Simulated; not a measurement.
# CH5BO: molecular dynamics

Aim: follow the molecule's vibrations and see whether its bonds hold. The start is relaxed first. Runs: 250 steps of 1 fs at constant energy, with velocities drawn for 50 K; 40 steps of 2.5 fs under a Nosé-Hoover thermostat at 400 K. SMILES of the start: CBO.

Method: RKS B3LYP/def2-SVP.

1 further run of the same task is left out (set aside as unsound or not needed).

## (1) The starting structure

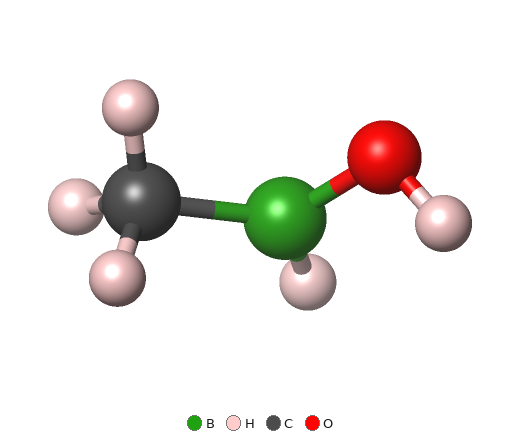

The starting structure, seen from a free direction (boron green, hydrogen pink, carbon dark grey, oxygen red).

Coordinates:

```xyz
8

B     0.0000    0.0000    0.0000
H     0.0000    0.0000    1.1900
C     1.3856    0.0000   -0.8000
H     1.7152   -1.0462   -0.9702
H     1.2491    0.5080   -1.7774
H     2.1552    0.5381   -0.2082
O    -1.2211    0.0000   -0.7050
H    -1.7308   -0.8467   -0.4965
```

## (2) Preparing the start

Contents of input.yaml:

```yaml
crystal:
  periodic: [false, false, false]
  atoms:
    - { symbol: B, position_ang: [0.0, 0.0, 0.0] }
    - { symbol: H, position_ang: [0.0, 0.0, 1.19] }
    - { symbol: C, position_ang: [1.3856, 0.0, -0.8] }
    - { symbol: H, position_ang: [1.7152, -1.0462, -0.9702] }
    - { symbol: H, position_ang: [1.2491, 0.508, -1.7774] }
    - { symbol: H, position_ang: [2.1552, 0.5381, -0.2082] }
    - { symbol: O, position_ang: [-1.2211, 0.0, -0.705] }
    - { symbol: H, position_ang: [-1.7308, -0.8467, -0.4965] }
basis:
  gaussian: { orbitals: def2-SVP }
hamiltonian:
  xc: b3lyp
relax:
  f_tol: 0.02
  max_steps: 40
```

Launch:

```console
$ dft run input.yaml --threads 1 --pin off --max-ram 2048MiB --backend cpu --events-out ev --progress --plain --runs-dir out
```

Log, shortened:

```text
Warning: RAYON_NUM_THREADS=1 ignored (pool sized by the plan → 1); use --threads N
[...]
Functional definition: B3LYP
[...]
742 factors; integrals over basis functions are off by at most 4.6e-4 eV
[...]
mean field -3840.05079760 eV, -141.1192639321 hartree, gradient 1.6e-5 eV, S^2 0.000000; 0 other end points of the search recorded, 0 dependent functions left out
[...]
reference -3840.05100177 eV, -141.1192714351 hartree; 12, 12 occupied and 55, 55 virtual orbitals, 742 factors
relax step   1: F+E_penalty+E_count = -3840.05079760 eV  Δ(F+E_penalty+E_count) = +0.000e0 eV  max|allowed force component| = 2.060e0 eV/Å  Δτ_max = 0.0000 Å  (23 SCF iters, accepted)
[...]
relax step   4: F+E_penalty+E_count = -3840.58999355 eV  Δ(F+E_penalty+E_count) = -1.391e-1 eV  max|allowed force component| = 7.585e-1 eV/Å  Δτ_max = 0.2000 Å  (27 SCF iters, accepted)
[...]
relax step   7: F+E_penalty+E_count = -3840.67474215 eV  Δ(F+E_penalty+E_count) = -1.557e-2 eV  max|allowed force component| = 4.853e-2 eV/Å  Δτ_max = 0.0929 Å  (26 SCF iters, accepted)
[...]
relax step  10: F+E_penalty+E_count = -3840.67745541 eV  Δ(F+E_penalty+E_count) = -2.755e-4 eV  max|allowed force component| = 2.587e-2 eV/Å  Δτ_max = 0.0453 Å  (23 SCF iters, accepted)
[...]
relax step  11: F+E_penalty+E_count = -3840.67630908 eV  Δ(F+E_penalty+E_count) = +1.146e-3 eV  max|allowed force component| = 1.671e-1 eV/Å  Δτ_max = 0.0248 Å  (23 SCF iters, rejected (line search))
[...]
relax step  12: F+E_penalty+E_count = -3840.67756694 eV  Δ(F+E_penalty+E_count) = -1.115e-4 eV  max|allowed force component| = 1.712e-3 eV/Å  Δτ_max = 0.0053 Å  (22 SCF iters, accepted)
742 factors; integrals over basis functions are off by at most 4.5e-4 eV
mean field -3840.67756694 eV, -141.1422972805 hartree, gradient 1.1e-5 eV, S^2 0.000000; 1 other end points of the search recorded, 0 dependent functions left out
[...]
reference -3840.67776758 eV, -141.1423046537 hartree; 12, 12 occupied and 55, 55 virtual orbitals, 742 factors
Total energy: -3840.67776758 eV, -141.1423046537 hartree
Atom 0 at     0.018073    -0.217322    -0.088392 Å, force    -0.000737    -0.001712    -0.000898 eV/Å
Atom 1 at    -0.028520    -0.505608     1.093486 Å, force    -0.000024    -0.000243     0.000231 eV/Å
Atom 2 at     1.385123     0.022886    -0.816826 Å, force     0.001689     0.001404    -0.000390 eV/Å
Atom 3 at     2.020029    -0.878258    -0.736337 Å, force    -0.000760    -0.000573     0.000801 eV/Å
Atom 4 at     1.275770     0.283898    -1.880825 Å, force     0.000085    -0.000195    -0.001284 eV/Å
Atom 5 at     1.950485     0.825891    -0.310052 Å, force    -0.000627     0.000659     0.000613 eV/Å
Atom 6 at    -1.141799    -0.104951    -0.782739 Å, force    -0.000552    -0.000425     0.000810 eV/Å
Atom 7 at    -1.925960    -0.273337    -0.245615 Å, force     0.000926     0.001086     0.000118 eV/Å
Dipole moment:    -0.173824    -0.045136     0.148900 e Å
```

It took 19 s on 1 thread of AMD EPYC 7R43 (Zen 3), shared host; peak memory 0.15 GiB.

Relaxation path:

```tsv
step	energy from step 1 (eV)	largest force component (eV/Å)
1	0.0000	2.0595
2	-0.2507	2.3625
3	-0.4001	2.6259
4	-0.5392	0.7585
5x	-0.5346	0.9230
6	-0.6084	0.3667
7	-0.6239	0.0485
8	-0.6251	0.0520
9	-0.6264	0.0103
10	-0.6267	0.0259
11x	-0.6255	0.1671
12	-0.6268	0.0017
```

Step 1 is the start. 2 steps were tried and not accepted (5, 11; marked x where the table lists them).

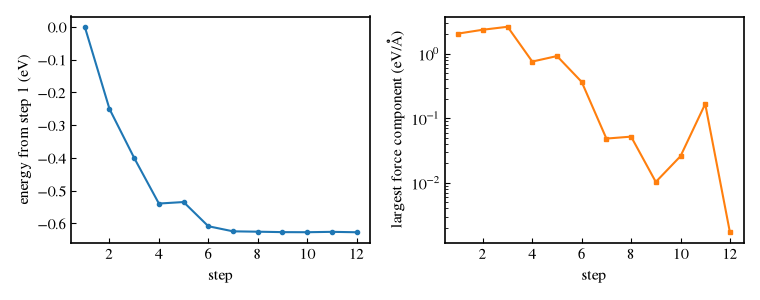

Energy and largest force along the relaxation.

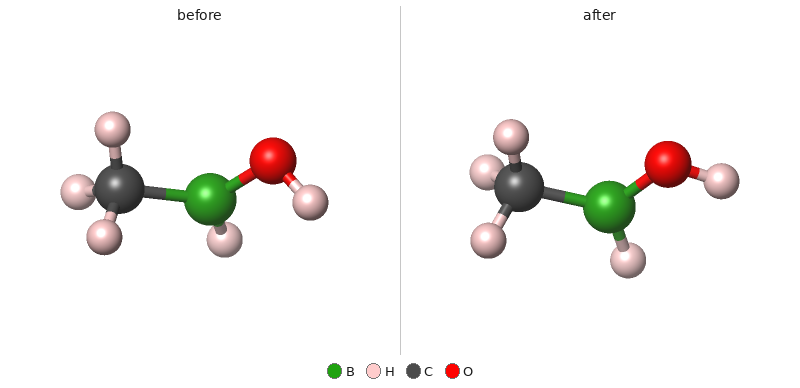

The structure before (left) and after (right), drawn at the same scale.

After: Bond lengths: B1–H2 1.217 Å, B1–C3 1.568 Å, C3–H4 1.105 Å, C3–H5 1.101 Å, C3–H6 1.105 Å, B1–O7 1.356 Å, O7–H8 0.965 Å. Angles: H2–B1–C3 121.4°, H2–B1–O7 118.9°, C3–B1–O7 119.7°, B1–C3–H4 110.0°, B1–C3–H5 113.5°, B1–C3–H6 110.1°, H4–C3–H5 108.7°, H4–C3–H6 105.4°, H5–C3–H6 108.8°, B1–O7–H8 113.3°.

## (3) Run 1

250 steps of 1 fs at constant energy, with velocities drawn for 50 K, from the relaxed start. H is given a mass of 2.014 u.

Contents of input.yaml:

```yaml
crystal:
  periodic: [false, false, false]
  atoms:
    - { symbol: B, position_ang: [0.018073, -0.217322, -0.088392] }
    - { symbol: H, position_ang: [-0.02852, -0.505608, 1.093486] }
    - { symbol: C, position_ang: [1.385123, 0.022886, -0.816826] }
    - { symbol: H, position_ang: [2.020029, -0.878258, -0.736337] }
    - { symbol: H, position_ang: [1.27577, 0.283898, -1.880825] }
    - { symbol: H, position_ang: [1.950485, 0.825891, -0.310052] }
    - { symbol: O, position_ang: [-1.141799, -0.104951, -0.782739] }
    - { symbol: H, position_ang: [-1.92596, -0.273337, -0.245615] }
basis:
  gaussian: { orbitals: def2-SVP }
hamiltonian:
  xc: b3lyp
md:
  timestep: 1.0
  n_steps: 250
  ensemble: nve
  temperature: 50.0
  initial_velocities: maxwell_boltzmann
  seed: 516121
  masses: [{ species: H, mass: 2.014 }]
```

Launch:

```console
$ dft run input.yaml --threads 1 --pin off --max-ram 2048MiB --backend cpu --events-out ev --progress --plain --runs-dir out
```

Log, shortened:

```text
Warning: RAYON_NUM_THREADS=1 ignored (pool sized by the plan → 1); use --threads N
[...]
[... 1 set-up line as earlier in the session ...]
[...]
742 factors; integrals over basis functions are off by at most 4.3e-4 eV
[...]
mean field -3840.67754600 eV, -141.1422965108 hartree, gradient 4.5e-5 eV, S^2 0.000000; 0 other end points of the search recorded, 0 dependent functions left out
[...]
reference -3840.67774866 eV, -141.1423039584 hartree; 12, 12 occupied and 55, 55 virtual orbitals, 742 factors
md step     0: t =     0.00 fs  T =    50.0 K  F+E_penalty+E_count = -3840.67754600 eV  E_kin = 0.038778 eV  conserved = -3840.63876800 eV  (23 SCF iters)
[...]
md step    18: t =    18.00 fs  T =    36.2 K  F+E_penalty+E_count = -3840.66664835 eV  E_kin = 0.028078 eV  conserved = -3840.63857070 eV  (24 SCF iters)
[...]
md step    36: t =    36.00 fs  T =    33.7 K  F+E_penalty+E_count = -3840.66484472 eV  E_kin = 0.026159 eV  conserved = -3840.63868609 eV  (24 SCF iters)
[...]
md step    54: t =    54.00 fs  T =    26.5 K  F+E_penalty+E_count = -3840.65908180 eV  E_kin = 0.020577 eV  conserved = -3840.63850513 eV  (24 SCF iters)
[...]
md step    72: t =    72.00 fs  T =    26.1 K  F+E_penalty+E_count = -3840.65879462 eV  E_kin = 0.020214 eV  conserved = -3840.63858049 eV  (24 SCF iters)
md step    73: t =    73.00 fs  T =    22.5 K  F+E_penalty+E_count = -3840.65590792 eV  E_kin = 0.017444 eV  conserved = -3840.63846393 eV  (22 SCF iters)
md step    74: t =    74.00 fs  T =    19.3 K  F+E_penalty+E_count = -3840.65334322 eV  E_kin = 0.014952 eV  conserved = -3840.63839078 eV  (22 SCF iters)
```

## (4) The log goes on: dynamics from the start

Output, continued, shortened:

```text
md step    75: t =    75.00 fs  T =    17.8 K  F+E_penalty+E_count = -3840.65223222 eV  E_kin = 0.013824 eV  conserved = -3840.63840868 eV  (22 SCF iters)
[...]
md step    99: t =    99.00 fs  T =    21.6 K  F+E_penalty+E_count = -3840.65527771 eV  E_kin = 0.016777 eV  conserved = -3840.63850076 eV  (22 SCF iters)
[...]
md step   123: t =   123.00 fs  T =    31.4 K  F+E_penalty+E_count = -3840.66305147 eV  E_kin = 0.024379 eV  conserved = -3840.63867258 eV  (24 SCF iters)
[...]
md step   147: t =   147.00 fs  T =    21.4 K  F+E_penalty+E_count = -3840.65517460 eV  E_kin = 0.016602 eV  conserved = -3840.63857307 eV  (24 SCF iters)
[...]
md step   171: t =   171.00 fs  T =    29.5 K  F+E_penalty+E_count = -3840.66151039 eV  E_kin = 0.022917 eV  conserved = -3840.63859317 eV  (24 SCF iters)
md step   172: t =   172.00 fs  T =    28.7 K  F+E_penalty+E_count = -3840.66079404 eV  E_kin = 0.022276 eV  conserved = -3840.63851842 eV  (24 SCF iters)
```

## (5) The log goes on: dynamics from the start

The log, continued, shortened:

```text
md step   173: t =   173.00 fs  T =    27.4 K  F+E_penalty+E_count = -3840.65964265 eV  E_kin = 0.021228 eV  conserved = -3840.63841418 eV  (22 SCF iters)
[...]
md step   192: t =   192.00 fs  T =    31.2 K  F+E_penalty+E_count = -3840.66264536 eV  E_kin = 0.024229 eV  conserved = -3840.63841626 eV  (22 SCF iters)
[...]
md step   211: t =   211.00 fs  T =    36.9 K  F+E_penalty+E_count = -3840.66724972 eV  E_kin = 0.028639 eV  conserved = -3840.63861075 eV  (24 SCF iters)
[...]
md step   230: t =   230.00 fs  T =    29.9 K  F+E_penalty+E_count = -3840.66177022 eV  E_kin = 0.023204 eV  conserved = -3840.63856611 eV  (24 SCF iters)
[...]
md step   249: t =   249.00 fs  T =    18.9 K  F+E_penalty+E_count = -3840.65310769 eV  E_kin = 0.014695 eV  conserved = -3840.63841287 eV  (22 SCF iters)
[...]
md step   250: t =   250.00 fs  T =    15.3 K  F+E_penalty+E_count = -3840.65018388 eV  E_kin = 0.011876 eV  conserved = -3840.63830830 eV  (24 SCF iters)
Total energy: -3840.65038602 eV, -141.1412983998 hartree
Atom 0 at     0.015144    -0.169423    -0.083574 Å, force     0.099894    -0.166017     0.322708 eV/Å
Atom 1 at    -0.041683    -0.383267     1.112343 Å, force     0.027000    -0.008290     0.061261 eV/Å
Atom 2 at     1.400567     0.021608    -0.813390 Å, force    -0.431312     0.530758     0.164170 eV/Å
Atom 3 at     1.911425    -0.950573    -0.872774 Å, force     0.132092    -0.108481    -0.026531 eV/Å
Atom 4 at     1.249509     0.420583    -1.827560 Å, force     0.153696    -0.077478    -0.119285 eV/Å
Atom 5 at     2.064152     0.715375    -0.251506 Å, force    -0.142768    -0.265401    -0.121157 eV/Å
Atom 6 at    -1.142574    -0.139360    -0.782749 Å, force    -0.465418    -0.051175    -0.167000 eV/Å
Atom 7 at    -1.961822    -0.325660    -0.286123 Å, force     0.626815     0.146083    -0.114166 eV/Å
Dipole moment:    -0.199724    -0.056737     0.125719 e Å
```

Wall time 5.7 min (1 thread of AMD EPYC 7R43 (Zen 3), shared host); peak memory 0.13 GiB.

## (6) Frames and traces

One step in 13; energies are changes from step 0:

```tsv
time (fs)	T (K)	potential energy change (meV/atom)	total energy change (meV/atom)
0.0	50	0.0	0.00
13.0	25	2.5	0.03
26.0	23	2.7	0.06
39.0	23	2.7	0.05
52.0	32	1.8	0.02
65.0	26	2.3	0.01
78.0	18	3.1	0.04
91.0	13	3.6	0.06
104.0	23	2.7	0.04
117.0	23	2.6	0.02
130.0	16	3.3	0.02
143.0	26	2.3	0.04
156.0	25	2.5	0.05
169.0	26	2.3	0.04
182.0	29	2.0	0.02
195.0	28	2.2	0.02
208.0	40	1.1	0.04
221.0	25	2.5	0.05
234.0	23	2.7	0.04
247.0	28	2.2	0.02
250.0	15	3.4	0.06
```

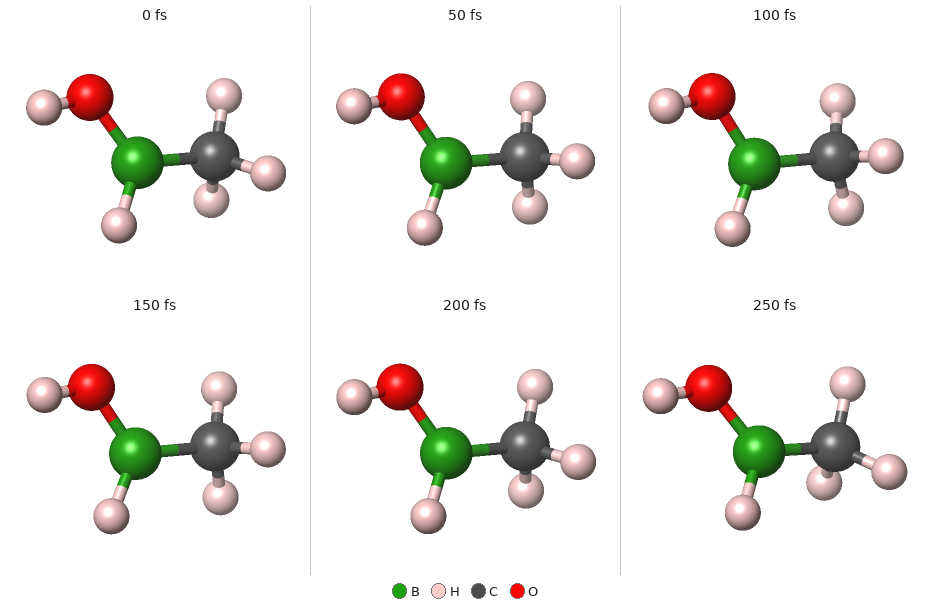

Six frames of the run, seen from a chosen angle. Sticks join atoms within a bonding distance in each frame.

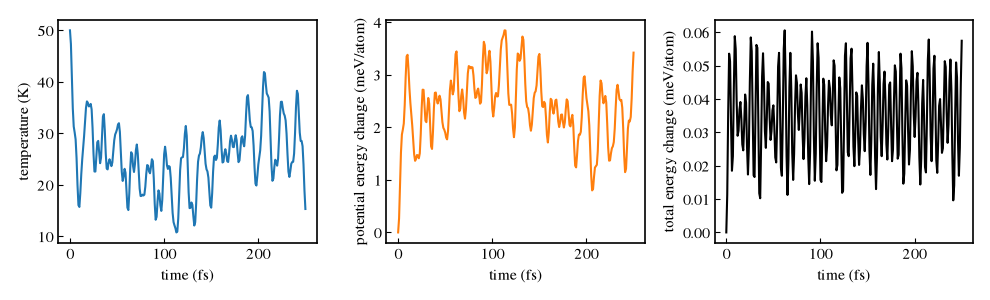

Time series of the run, each on its own scale.

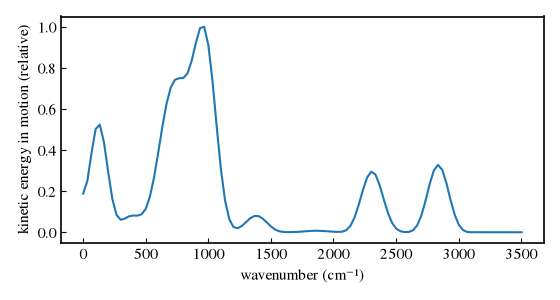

Power spectrum of the mass-weighted velocities; a run of 250 fs resolves no finer than about 270 cm⁻¹.

Maxima of the velocity power spectrum (cm⁻¹, relative height; resolution about 270 cm⁻¹): 400 (8), 970 (100), 2300 (30), 2840 (33).

## (7) Positions and forces

Positions (Å) and forces (eV/Å):

```xyz
8
time_fs=31.0 T=26 dE=0.0187
B     0.012   -0.257   -0.100    0.434    0.165   -0.020
H    -0.052   -0.582    1.075    0.085   -0.020   -0.069
C     1.383    0.017   -0.820   -0.010    0.312    0.004
H     2.099   -0.792   -0.643    0.175   -0.270    0.032
H     1.314    0.201   -1.908   -0.112   -0.064    0.132
H     1.860    0.912   -0.367   -0.115   -0.089   -0.007
O    -1.142   -0.079   -0.777    0.060    0.017   -0.158
H    -1.886   -0.242   -0.197   -0.518   -0.051    0.086
8
time_fs=62.0 T=15 dE=0.0275
B     0.016   -0.280   -0.088    0.075    0.171   -0.342
H     0.006   -0.678    1.063   -0.164    0.020   -0.060
C     1.376    0.013   -0.820    0.117    0.496   -0.072
H     2.139   -0.728   -0.577    0.239   -0.352    0.082
H     1.317    0.114   -1.917   -0.175   -0.075    0.083
H     1.809    0.972   -0.453   -0.196   -0.141    0.053
O    -1.138   -0.052   -0.772   -0.408   -0.260    0.503
H    -1.949   -0.256   -0.267    0.512    0.141   -0.248
8
time_fs=94.0 T=19 dE=0.0242
B     0.018   -0.291   -0.102    0.031    0.043   -0.187
H    -0.005   -0.711    1.039   -0.185    0.020    0.024
C     1.384    0.006   -0.807    0.169    0.273   -0.158
H     2.205   -0.688   -0.565   -0.125   -0.104    0.069
H     1.285    0.077   -1.898   -0.017   -0.058   -0.176
H     1.750    1.004   -0.484   -0.103   -0.057    0.104
O    -1.145   -0.045   -0.775    0.348   -0.111    0.403
H    -1.912   -0.215   -0.215   -0.117   -0.007   -0.080
8
time_fs=125.0 T=24 dE=0.0202
B     0.017   -0.283   -0.110    0.323   -0.058    0.054
H     0.000   -0.697    1.035   -0.154    0.019   -0.003
C     1.378    0.008   -0.816    0.386   -0.104    0.114
H     2.170   -0.717   -0.532   -0.217    0.156   -0.115
H     1.312    0.085   -1.907   -0.037   -0.063   -0.190
H     1.737    0.990   -0.458    0.046    0.085    0.094
O    -1.139   -0.045   -0.769    0.098   -0.008   -0.075
H    -1.896   -0.246   -0.216   -0.445   -0.028    0.122
8
time_fs=156.0 T=25 dE=0.0196
B     0.016   -0.273   -0.093    0.107    0.098   -0.033
H    -0.047   -0.662    1.063    0.102    0.036   -0.081
C     1.385    0.022   -0.822    0.122   -0.438    0.131
H     2.134   -0.769   -0.589   -0.190    0.216   -0.102
H     1.312    0.137   -1.915   -0.128   -0.088    0.011
H     1.824    0.957   -0.444    0.032    0.163    0.199
O    -1.138   -0.064   -0.767   -0.611   -0.049    0.094
H    -1.954   -0.236   -0.260    0.565    0.062   -0.218
8
time_fs=188.0 T=37 dE=0.0102
B     0.024   -0.246   -0.094   -0.332    0.116    0.030
H    -0.067   -0.541    1.084    0.197   -0.068    0.005
C     1.389    0.015   -0.819   -0.148    0.024   -0.255
H     2.088   -0.829   -0.688    0.008    0.036   -0.017
H     1.272    0.243   -1.897    0.020   -0.147    0.224
H     1.867    0.890   -0.351    0.130    0.067    0.111
O    -1.141   -0.086   -0.776    0.158   -0.029   -0.165
H    -1.927   -0.255   -0.244   -0.033    0.002    0.067
8
time_fs=219.0 T=24 dE=0.0201
B     0.024   -0.200   -0.102   -0.107   -0.101    0.370
H    -0.009   -0.487    1.077   -0.040    0.000    0.145
C     1.388    0.027   -0.812   -0.251    0.303   -0.259
H     1.941   -0.921   -0.738    0.273   -0.040   -0.108
H     1.257    0.325   -1.869    0.199   -0.115    0.111
H     1.971    0.800   -0.279    0.066   -0.118   -0.049
O    -1.141   -0.118   -0.781    0.144    0.170   -0.447
H    -1.918   -0.276   -0.244   -0.284   -0.100    0.237
8
time_fs=250.0 T=15 dE=0.0274
B     0.015   -0.169   -0.084    0.100   -0.166    0.323
H    -0.042   -0.383    1.112    0.027   -0.008    0.061
C     1.401    0.022   -0.813   -0.431    0.531    0.164
H     1.911   -0.951   -0.873    0.132   -0.108   -0.026
H     1.250    0.421   -1.828    0.154   -0.077   -0.119
H     2.064    0.715   -0.252   -0.143   -0.265   -0.121
O    -1.143   -0.139   -0.783   -0.465   -0.051   -0.167
H    -1.962   -0.326   -0.286    0.627    0.146   -0.114
```

On run 1: The temperature starts at 50 K and averages 27 K in the second half, where it ranges from 12 to 42 K. About half is expected from a start at a minimum: kinetic energy passes into potential energy until both shares match. The total energy strays from its start by at most 0.06 meV/atom, 2.4 % of the mean kinetic energy, fair for a step of 1 fs. The bonding pattern survives the run.

## (8) Run 2

40 steps of 2.5 fs under a Nosé-Hoover thermostat at 400 K, from the relaxed start.

input.yaml: that of step 3 with these lines changed.

```diff
@@ -16,8 +16,8 @@
 md:
-  timestep: 1.0
-  n_steps: 250
-  ensemble: nve
-  temperature: 50.0
+  timestep: 2.5
+  n_steps: 40
+  ensemble: nvt_nose_hoover
+  temperature: 400.0
   initial_velocities: maxwell_boltzmann
-  seed: 516121
-  masses: [{ species: H, mass: 2.014 }]
+  seed: 107536
+  nose_hoover: { tau: 100.0, chain_length: 1 }
```

Launch:

```console
$ dft run input.yaml --threads 1 --pin off --max-ram 2048MiB --backend cpu --events-out ev --progress --plain --runs-dir out
```

Log, shortened:

```text
Warning: RAYON_NUM_THREADS=1 ignored (pool sized by the plan → 1); use --threads N
[...]
[... 1 set-up line as earlier in the session ...]
[...]
742 factors; integrals over basis functions are off by at most 4.3e-4 eV
[...]
mean field -3840.67754600 eV, -141.1422965108 hartree, gradient 4.5e-5 eV, S^2 0.000000; 0 other end points of the search recorded, 0 dependent functions left out
[...]
reference -3840.67774866 eV, -141.1423039584 hartree; 12, 12 occupied and 55, 55 virtual orbitals, 742 factors
md step     0: t =     0.00 fs  T =   400.0 K  F+E_penalty+E_count = -3840.67754600 eV  E_kin = 0.310224 eV  conserved = -3840.36732200 eV  (23 SCF iters)
[...]
md step    10: t =    25.00 fs  T =   216.0 K  F+E_penalty+E_count = -3834.82853422 eV  E_kin = 0.167529 eV  conserved = -3834.60950119 eV  (32 SCF iters)
[...]
md step    40: t =   100.00 fs  T =     5.0 K  F+E_penalty+E_count = -3833.14034497 eV  E_kin = 0.003901 eV  conserved = -2107.04212730 eV  (55 SCF iters)
Total energy: -3833.14069032 eV, -140.8653221731 hartree
Atom 0 at     0.091153    -0.268628    -0.084283 Å, force     0.409558     0.257232    -0.811942 eV/Å
Atom 1 at    -0.169751    -0.677783     1.022183 Å, force     0.079873     0.068289    -0.042311 eV/Å
Atom 2 at     1.592694     0.017679    -0.810320 Å, force     1.277152    -0.217609     0.547017 eV/Å
Atom 3 at     2.240320    -0.799981    -0.446138 Å, force     0.096158    -0.013968     0.060239 eV/Å
Atom 4 at     1.554115     0.006477    -1.903964 Å, force     0.088237     0.018859     0.047365 eV/Å
Atom 5 at     1.892516     1.011161    -0.449391 Å, force     0.090872    -0.025397     0.085584 eV/Å
Atom 6 at    -0.461658     0.106183    -1.154681 Å, force    -2.046178    -0.088110     0.115603 eV/Å
Atom 7 at   -16.277680    -2.826135     5.479857 Å, force     0.004328     0.000703    -0.001555 eV/Å
Dipole moment:     1.708802     0.153547    -0.267437 e Å
```

It took 49 s on 1 thread of AMD EPYC 7R43 (Zen 3), shared host; peak memory 0.13 GiB.

(Continued in part 2 of 2.)
